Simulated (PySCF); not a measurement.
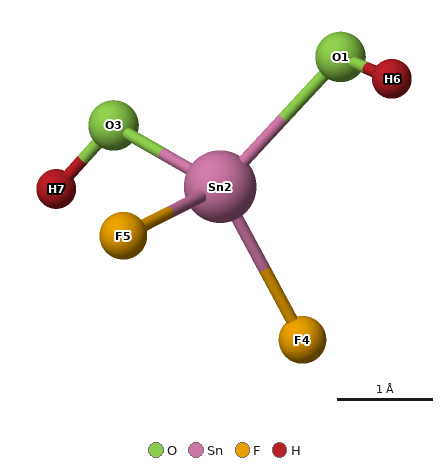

*The input geometry (ball-and-stick view, seen at a tilt; atoms are numbered from 1 in the order of the input). Sticks mark near contacts.*

Bond lengths as drawn: F–Sn 1.90 Å, H–O 0.96 Å and O–Sn 1.92 Å.

**Single-point calculation, with input and output: SnH2O2F2**

The run: single-point calculation of SnH2O2F2, SMILES [OH][Sn]([OH])([F])[F]. Method and program: PBE0/def2-TZVPP, RKS, dispersion D4, core potentials def2-svp (PySCF 2.14.0).

The geometry was optimised with PBE0-D4/def2-TZVP.

The program's output:
```
converged SCF energy = -565.560473659482
E = -565.5604736595 Eh
```

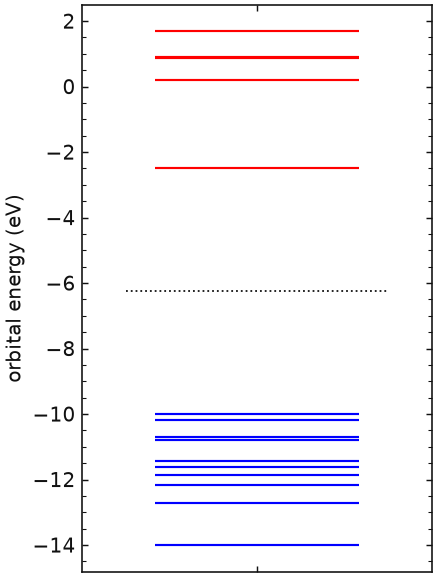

*Orbital energies near the frontier; the dotted line parts filled from empty levels, and levels within 0.02 eV of each other stand side by side.*

Highest filled −9.99 eV, lowest empty −2.49 eV, 7.50 eV apart.

This output came from the following input.

Input (run.py):
```python
from pyscf import gto, dft

system = gto.M(
    atom='input.xyz',
    max_memory=1860,
    verbose=3,
    ecp={'Sn': 'def2-svp'},
    basis='def2-tzvpp',
)

mf = dft.RKS(system)
mf.xc = 'pbe0'
mf.grids.level = 5
mf.disp = 'd4'
mf.conv_tol = 1e-10
mf.kernel()
if not mf.converged:
    mf = mf.newton().run(mf.mo_coeff, mf.mo_occ)

e_final = mf.e_tot
print('E = %.10f Eh' % e_final)
```

File input.xyz:
```
7

O     -1.182890     0.777460     1.017801
Sn     0.082899    -0.054669    -0.162394
O      1.767634    -0.222778     0.743708
F     -0.529877    -1.750195    -0.760112
F      0.252355     0.937753    -1.772970
H     -2.026024     0.965642     0.594940
H      2.423172    -0.708481     0.234334
```

Launch command:
```bash
OMP_NUM_THREADS=1 python run.py
```

Summary:

| quantity | value |
| --- | --- |
| outcome | converged |
| total energy | −565.560474 hartree |
| dispersion energy | −0.004089 hartree |
| basis functions | 202 |
| HOMO | −9.99 eV |
| LUMO | −2.49 eV |
| dipole moment | 0.22 D |
| hardware | 1 thread of AMD EPYC (Zen 3), 189 GiB of memory available, shared host |
| wall time | 3.8 min |
| peak memory | 0.7 GiB |
